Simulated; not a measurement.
**C2H6AlNSe (SMILES CN=C[Se][AlH2]): density, localisation and related maps**

```xyz
11

C    -1.2145    0.1346    1.3366
N    -0.8484    1.2665    0.5302
C    -0.5348    1.2117   -0.6901
Se   -0.3855   -0.4003   -1.8806
Al   -2.6619   -0.8233   -2.0870
H    -0.6562    0.1760    2.2951
H    -1.0324   -0.8500    0.8454
H    -2.2916    0.2110    1.5991
H    -0.2517    2.1318   -1.2370
H    -3.7040    0.0761   -1.2784
H    -3.0638   -2.0213   -3.0616
```

Computed with RKS PBE-D4/def2-SVP.

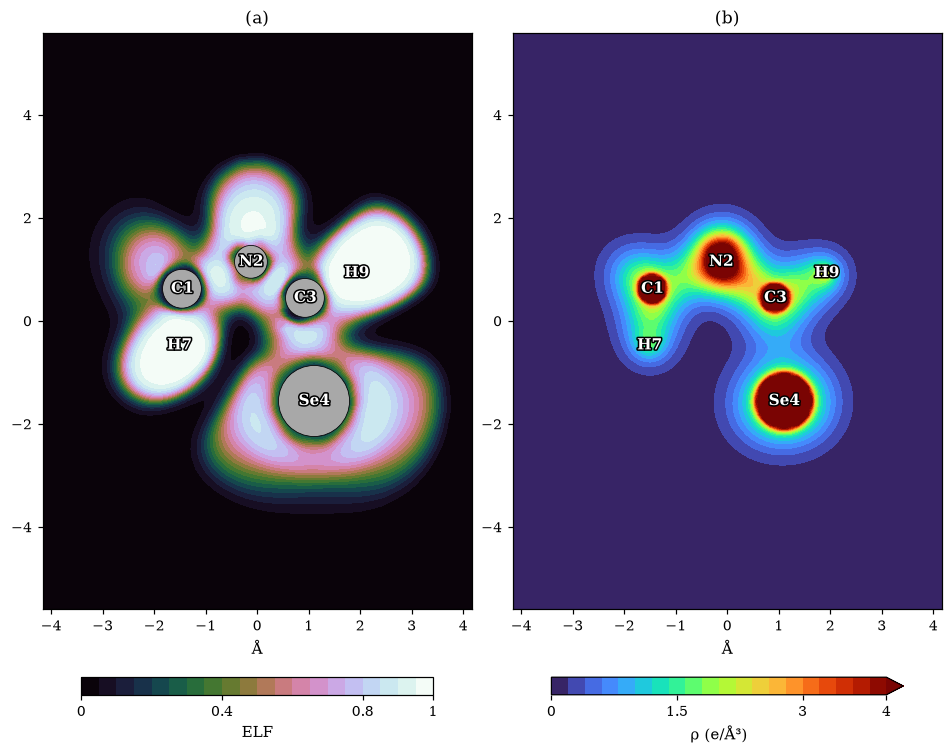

Figure 1. (a) electron localisation function; (b) electron density on the plane of atoms C1, N2 and C3. Grey discs cover the atomic cores in the ELF map.

What does the map show?

Answer.
- The section cuts through C, N, Se and H sites.
- C–N (1.26 Å): the density is about 2.8 e/Å³ at the midpoint; the ELF peaks at about 0.90 between the atoms (a short, multiple covalent bond).
- C–Se (2.01 Å): the density is about 0.88 e/Å³ at the midpoint; the ELF peaks at about 0.90 between the atoms, as expected for localised, covalent bonding.
- C–H (1.11 Å): ρ is about 1.9 e/Å³ halfway; the ELF climbs to about 1 towards the hydrogen, as it does in any bond to H (a covalent bond by its length).
- C–N (1.44 Å): ρ is about 2 e/Å³ halfway; the ELF peaks at about 0.95 between the atoms: a shared electron pair.
- The ELF also peaks beside Se4 and N2, away from the bonds: lone-pair regions.

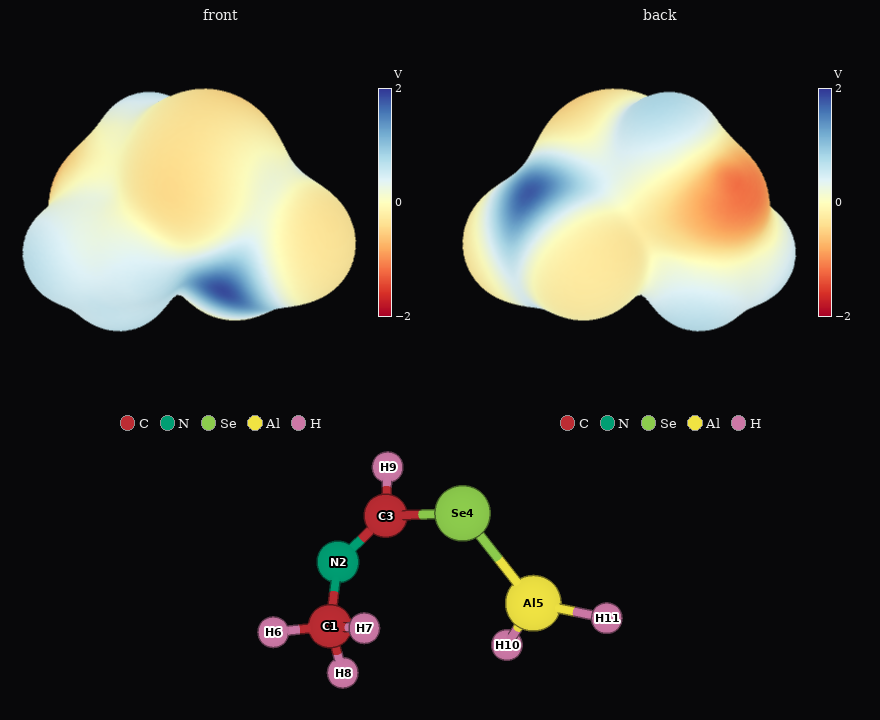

Figure 2. The molecular electrostatic potential painted on the density surface at 0.001 e/bohr³, seen from the front and from behind; red is negative and blue positive. The bare structure is drawn below in the same view.

Describe the electrostatic potential map.

Answer. The most negative region (about −1.1 V) lies over N2, the most positive (about +1.7 V) over Al5. N2 is a likely acceptor of a hydrogen bond.

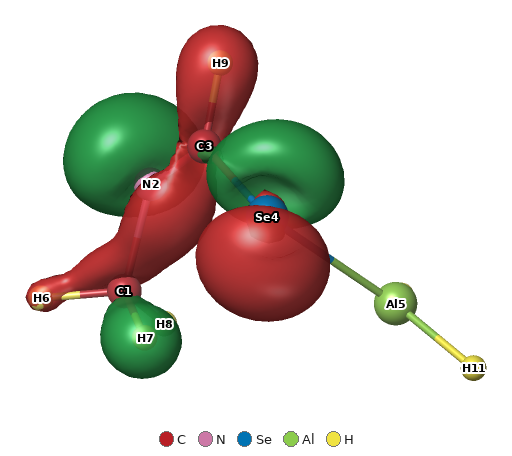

Figure 3. The HOMO at ±0.15 Å⁻³ᐟ² (green and red are the two phases), seen at a tilt.

What is the character of this orbital?

Answer. Its weight (Hirshfeld) is mainly on N2 (about 40 %), Se4 (about 30 %), C3 (about 10 %) and C1 (about 10 %). Its energy is −5.84 eV.

Time and hardware: the PBE-D4/def2-SVP relaxation behind this (11 atoms in its input) took 48 s (wall time) on 2 threads of Intel Xeon 6975P-C (Granite Rapids), with a peak memory of 0.2 GiB. Command: `dft run input.yaml --threads 2 --pin off --max-ram 3072MiB --backend cpu --events-out ev --progress --plain --runs-dir out`. The host was shared, so the time is rough. The program was a development build.
